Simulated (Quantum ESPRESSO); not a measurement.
# Rings in amorphous germanium

Amorphous germanium at 5.19 g/cm³. The cell comes from a melt at 3500 K, run with Tersoff's potential (1989) and cooled to 300 K at 5 K/ps, and the energy was minimised.

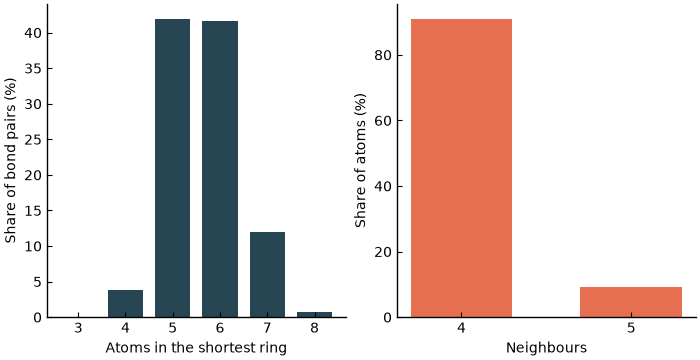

For every two bonds that meet at an atom, the left panel takes the smallest closed loop of bonds that runs through both. In crystalline silicon, germanium and diamond this is always a ring of six. Here 42 % of the pairs close in six atoms, 42 % in five and 12 % in seven. 91 % of the atoms have four neighbours and 9 % five. Odd rings can't occur in a diamond lattice, so they measure how far the network is from a crystal. Carefully made models of amorphous silicon and germanium hold more sixes than fives; so fast a quench doesn't get there.

Unless a measurement is named, the values are calculated.

The run (Quantum ESPRESSO's pw.x, SCF, PBE, Ge, 66 atoms, k-mesh 1×1×1) took 15 min on 1 thread of Arm Neoverse V1, shared host.

[This study's Quantum ESPRESSO runs used version 7.5.]
